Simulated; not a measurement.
# Generalised stacking fault on (110) of a LiCl-LiBr solid solution (56 atoms): a short ab initio trajectory

Aim: follow generalised stacking fault on (110) of a LiCl-LiBr solid solution (56 atoms) for a short time with forces from DFT, then look at structure and electrons in the last frame.

Method: Kohn-Sham DFT, PBE, PAW (set soft_2), plane waves.

## (1) The starting structure

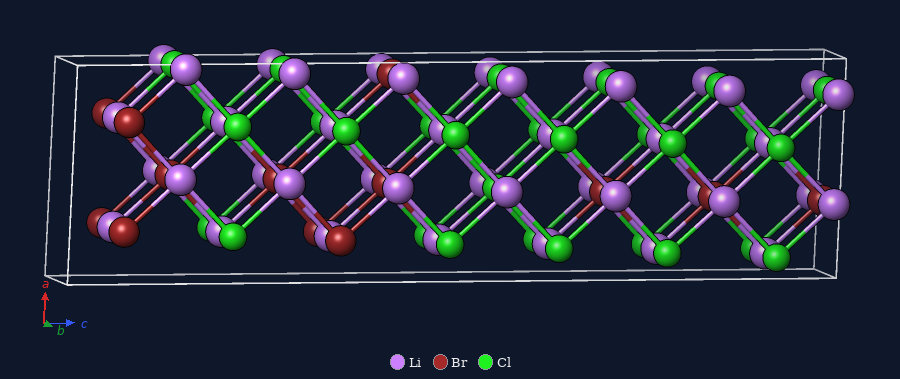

Start, viewed from the side, with the c axis across the page; lithium purple, bromine red, chlorine green. Some periodic images of atoms are drawn too.

The cell holds 56 atoms: 28 Li, 10 Br and 18 Cl. Its edges and angles: a = 7.448 Å, b = 5.266 Å, c = 26.296 Å, α = 90.0°, β = 87.3°, γ = 90.0°. It derives from LiCl and LiBr. Rock-salt LiCl lattice (a = 5.2663 Å, the value set for the mixture), cell with z along [110], 2 x 1 x 7 periods; the third cell vector is tilted by 0.333 of 1/2[1-10] and lengthened by 0.2 Å, so the cell holds one fault; displaced by a Gaussian of 0.01 Å; 10 of 28 Cl sites given to Br at random (lattice constant by Vegard's rule between LiCl and LiBr).

Before any run, some limits are plain. The cell is under 6 Å thick along one periodic direction, so every atom has periodic images of itself close by, which move with it and show among its neighbours and in g(r). The host structure and its lattice constant were typed by rule, without a check against the phase diagram.

## (2) Single point at the start

The forces at the start show how far the geometry lies from a minimum of this functional.

File input.yaml:

```yaml
crystal:
  lattice:
    - [7.44767, 0.0, 0.0]
    - [0.0, 5.2663, 0.0]
    - [1.2413, 0.0, 26.26686]
  atoms:
    - { symbol: Li, position: [0.83646, 0.00218, 0.992] }
    - { symbol: Br, position: [0.73805, 0.0014, 0.07085] }
    - { symbol: Li, position: [0.97678, 0.99891, 0.14148] }
    - { symbol: Cl, position: [0.71346, 0.00223, 0.21221] }
    - { symbol: Li, position: [0.95372, 0.00101, 0.28303] }
    - { symbol: Cl, position: [0.69015, 0.00063, 0.35393] }
    - { symbol: Li, position: [0.92776, 0.00064, 0.42515] }
    - { symbol: Cl, position: [0.66729, 0.00185, 0.49638] }
    - { symbol: Li, position: [0.90754, 0.00041, 0.56668] }
    - { symbol: Cl, position: [0.64482, 0.00094, 0.63754] }
    - { symbol: Li, position: [0.88325, 0.00077, 0.70841] }
    - { symbol: Cl, position: [0.62026, 0.99799, 0.77951] }
    - { symbol: Li, position: [0.85763, 0.9998, 0.85007] }
    - { symbol: Cl, position: [0.59641, 0.00101, 0.92026] }
    - { symbol: Li, position: [0.33633, 0.00418, 0.99257] }
    - { symbol: Br, position: [0.23912, 0.00428, 0.07067] }
    - { symbol: Li, position: [0.47531, 0.00107, 0.14098] }
    - { symbol: Cl, position: [0.21292, 0.00244, 0.2126] }
    - { symbol: Li, position: [0.452, 0.00086, 0.28323] }
    - { symbol: Br, position: [0.18992, 0.99656, 0.35332] }
    - { symbol: Li, position: [0.42786, 0.00205, 0.42486] }
    - { symbol: Cl, position: [0.16896, 0.99816, 0.49573] }
    - { symbol: Li, position: [0.4059, 0.00032, 0.5666] }
    - { symbol: Cl, position: [0.14589, 0.00087, 0.63782] }
    - { symbol: Li, position: [0.3832, 0.99943, 0.70851] }
    - { symbol: Cl, position: [0.12019, 0.99911, 0.77891] }
    - { symbol: Li, position: [0.35414, 0.99848, 0.84995] }
    - { symbol: Cl, position: [0.0962, 0.99613, 0.92143] }
    - { symbol: Li, position: [0.2411, 0.5052, 0.07052] }
    - { symbol: Cl, position: [0.97932, 0.4995, 0.14101] }
    - { symbol: Li, position: [0.21506, 0.5011, 0.2122] }
    - { symbol: Cl, position: [0.95284, 0.50118, 0.28328] }
    - { symbol: Li, position: [0.18971, 0.49792, 0.35374] }
    - { symbol: Br, position: [0.92646, 0.49807, 0.42484] }
    - { symbol: Li, position: [0.16928, 0.49838, 0.49532] }
    - { symbol: Cl, position: [0.90523, 0.49676, 0.56652] }
    - { symbol: Li, position: [0.147, 0.49957, 0.63784] }
    - { symbol: Cl, position: [0.88054, 0.50368, 0.70815] }
    - { symbol: Li, position: [0.1202, 0.50033, 0.77933] }
    - { symbol: Cl, position: [0.85921, 0.49983, 0.85063] }
    - { symbol: Li, position: [0.09486, 0.50126, 0.92124] }
    - { symbol: Cl, position: [0.83625, 0.50093, 0.99157] }
    - { symbol: Li, position: [0.73935, 0.50282, 0.07082] }
    - { symbol: Br, position: [0.47557, 0.50002, 0.14193] }
    - { symbol: Li, position: [0.7146, 0.49862, 0.21185] }
    - { symbol: Br, position: [0.45304, 0.50284, 0.28276] }
    - { symbol: Li, position: [0.69217, 0.49897, 0.3542] }
    - { symbol: Br, position: [0.42733, 0.50279, 0.42484] }
    - { symbol: Li, position: [0.66804, 0.49823, 0.49621] }
    - { symbol: Cl, position: [0.40426, 0.49874, 0.56729] }
    - { symbol: Li, position: [0.64371, 0.49871, 0.6377] }
    - { symbol: Br, position: [0.38174, 0.49958, 0.70849] }
    - { symbol: Li, position: [0.61995, 0.50001, 0.77954] }
    - { symbol: Br, position: [0.35606, 0.50152, 0.85002] }
    - { symbol: Li, position: [0.59543, 0.49745, 0.92088] }
    - { symbol: Br, position: [0.33377, 0.50399, 0.99235] }
kpoints:
  mp_grid: { grid: [1, 2, 1] }
hamiltonian:
  xc: pbe
scf:
  occupations: { method: fermi_dirac, width: 0.025 }
output:
  forces: true
  stress: true
```

Started as:

```
> dft run input.yaml --threads 4 --pin off --max-ram 8192MiB --backend cpu --events-out ev --progress --plain --runs-dir out
```

Numbers of over 12 decimals in the logs are rounded to 6 here.

What it wrote:

```text
Engine: dft, aarch64-unknown-linux-gnu
Pseudopotentials: kind: paw
Pseudopotential: Li, paw, valence charge 3, recommended cutoff 420 eV (normal), Li.paw
Pseudopotential: Br, paw, valence charge 7, recommended cutoff 420 eV (normal), Br.paw
Pseudopotential: Cl, paw, valence charge 7, recommended cutoff 420 eV (normal), Cl.paw
[... 5 lines on functional and potentials left out ...]
Crystal: 56 atoms, lattice volume = 1030.230 Å³
Basis set: ecut = 420 eV, 20191 PW (Γ), exchange–correlation on 100×72×360 points (8 copies of the dense FFT grid, shifted against one another)
Bands: 196, of which v1, the nominal top of the filled ones, is band 140 counted from 1 (139 counted from 0)
Symmetry: 1 space group operations
Space group: P1 (ITA 1), of the structure as read, at distance tolerance 1.0e-4 Å
k-points: 2
[... 7 lines on functional and potentials left out ...]
Initial density: superposition of atomic densities (neutral atoms: chi_scale 0, normalization atom), corrected by the library's trained network
Initial wavefunctions: pseudopotential atomic-orbital guess
Functional: x = pbe(κ = 0.804, μ = 0.219515), c = pbe(β = 0.066725)
SCF iter   1: F=—  HF=-53085.965241 eV  |F-HF|=—  |Δ(HF+E_count)|=         —  Δρ=2.28e-3  dr2=5.95e-2  ethr=1.77e-3  ⟨swp⟩=8.5  Hψ=2002  notcnv=0  defer=71
preconditioner: auto → Resta (q_TF=auto, 2.196 Å⁻¹)  ε∞=3.0  [insulator: Δε(μ)=5.322 eV  Ē_g=12.380 eV  σ=0.025 eV  W_gap=1.00  n_scr=186 (ndim 8)  ℏωp=17.3 eV  f_vac=0.000  D(μ)=0.00/eV (n_scr^D=0)  ε∞_Penn≈3.0]
SCF iter   2: F=—  HF=-53085.954338 eV  |F-HF|=—  |Δ(HF+E_count)|=   1.09e-2  Δρ=1.14e-3  dr2=1.30e-2  ethr=2.13e-5  ⟨swp⟩=2.5  Hψ=664  notcnv=0  defer=97
SCF iter   3: F=—  HF=-53085.957674 eV  |F-HF|=—  |Δ(HF+E_count)|=   3.34e-3  Δρ=2.89e-4  dr2=1.22e-3  ethr=4.64e-6  ⟨swp⟩=2.5  Hψ=472  notcnv=0  defer=29
automatic band count: iteration 3 solves 162 bands in place of 196: the levels show a gap, and the empty bands left out lie too high to hold charge; the band table lists the bands solved (type scf.n_extra_bands for more)
SCF iter   4: F=—  HF=-53085.958508 eV  |F-HF|=—  |Δ(HF+E_count)|=   8.34e-4  Δρ=5.05e-5  dr2=3.25e-5  ethr=4.35e-7  ⟨swp⟩=2.0  Hψ=462  notcnv=0  defer=29
SCF iter   5: F=—  HF=-53085.958035 eV  |F-HF|=—  |Δ(HF+E_count)|=   4.74e-4  Δρ=1.22e-5  dr2=1.83e-6  ethr=1.16e-8  ⟨swp⟩=2.0  Hψ=604  notcnv=0  defer=29
SCF iter   6: F=—  HF=-53085.958036 eV  |F-HF|=—  |Δ(HF+E_count)|=   1.12e-6  Δρ=3.80e-6  dr2=1.61e-7  ethr=6.55e-10  ⟨swp⟩=2.0  Hψ=503  notcnv=0  defer=29
SCF iter   7: F=-53085.958036 eV  HF=-53085.958036 eV  |F-HF|=3.42e-10  |Δ(HF+E_count)|=   1.94e-7  Δρ=9.23e-7  dr2=9.42e-9  ethr=3.57e-11  ⟨swp⟩=4.0  Hψ=1061  notcnv=0
SCF 1 converged in 7 iterations: F = -53085.958036 eV  dr2 = 9.42e-9
  greatest PAW one-centre occupation: 1.000 electrons in one spin orbital (limit 2), on the Li atom at site 28 (counted from 0), in its partial waves of l = 0
SCF converged after 7 iterations
Free energy (F): -53085.958036 eV
Harris-Foulkes:  -53085.958036 eV  (|F-HF|=3.42e-10)
Internal energy: -53085.958036 eV  (E = F + TS)
E sigma→0 (E₀):  -53085.958036 eV
Fermi energy:    4.833471 eV
--- Per-component energies (eV) ---
  E_band       = -2886.844151
  E_kinetic    = 4881.773345
  E_local      = -9207.856009  (includes V_loc(G=0)·N_el)
  E_nonlocal   = 289.151238
  E_hartree    = 2611.986906
  E_xc         = -4901.625343
  E_vxc        = -3655.193158  (∫ρ·V_xc dr)
  E_paw        = -34923.883356  (= ΣΔE_a)
  E_vpaw       = -418.691456  (= ΣTr[D̂ρ^β])
  E_aug_tail   = 0.002051  (compensation charges beyond the density's cutoff)
  E_ewald      = -11835.506868
  E_smearing   = -0.000000  (= −TS)
  E_closure    = 0.000000  (closes the sum)
  Σ components = -53085.958036   (vs F -53085.958036, Δ=0.00e0)
--- Forces (eV/Å), atoms counted from 1 ---
  atom   1  Li     0.36414929    -0.00115541    -1.55912906
  atom   2  Br    -0.47260440    -0.01513928     1.39504406
  atom   3  Li    -0.00679131     0.00804174     0.16759185
  atom   4  Cl     0.08989181    -0.01346925     0.02334970
  atom   5  Li    -0.14439401    -0.00042056    -0.14071773
  atom   6  Cl     0.02870126     0.01220420    -0.00063531
  atom   7  Li    -0.11886705    -0.01814225     0.10865518
  atom   8  Cl    -0.00448396    -0.02295252     0.03145097
  atom   9  Li    -0.01402089     0.00060916     0.01324400
  atom  10  Cl     0.03051378    -0.01204278    -0.02000274
  atom  11  Li    -0.01268468    -0.00562724    -0.01274050
  atom  12  Cl     0.06629346     0.02917459     0.00144432
  atom  13  Li    -0.00891374    -0.00191114     0.00627923
  atom  14  Cl     0.05871721     0.01471036     0.14012271
[...]
atom  55  Li     0.25433893     0.00750388     0.07144344
  atom  56  Br     0.65253374    -0.02663644    -1.75262753
  max |Σ_I F_I| component: 1.61e-4 eV/Å
--- Stress (GPa, compression-positive) ---
        4.001214      -0.003245      -0.543901
       -0.003245       0.269656       0.000852
       -0.543900       0.000852       1.580224
  P = ⅓ Tr σ = 1.9504 GPa (19.504 kbar)
```

Elapsed: 6.4 s, on 4 threads of Arm Neoverse V2, shared host; peak memory 2.2 GiB.

Read from the output:

```
free energy            : -53085.9580 eV
free energy per atom   : -947.9635 eV/atom
SCF cycles             : 7
pressure               : 1.95 GPa
r.m.s. force component : 0.3418 eV/Å
longest force          : 1.87 eV/Å
Fermi energy           : 4.833 eV
```

The r.m.s. force component of 0.34 eV/Å and the pressure of 2.0 GPa set the starting point.

Neighbours are counted within 3.06 Å (Li-Cl), 3.02 Å (Li-Br).

Length of the force by element and coordination:

```
element  coordination  atoms  mean length of the force (eV/Å)  spread   least   most
     Br           all     10                            0.569   0.758  0.0233   1.87
     Br             5      3                             1.72   0.174    1.47   1.87
     Br             6      7                           0.0776  0.0373  0.0233  0.148
     Cl           all     18                            0.119   0.204  0.0312  0.951
     Cl             5      1                            0.951       0   0.951  0.951
     Cl             6     17                           0.0706  0.0341  0.0312  0.153
     Li           all     28                            0.342   0.476  0.0111   1.73
     Li             5      4                             1.40   0.473   0.589   1.73
     Li             6     24                            0.165  0.0912  0.0111  0.265
```

(Continued in part 2 of 3.)

[Logs are printed without paths, hosts, clocks, repeated set-up lines and the standing remarks that a program may print on its own settings, such as how far it seeks lower states.]

[Hosts, paths, dates, database ids (printed as entryN), source tags and the programs' standing remarks are cut or masked in the printed files.]
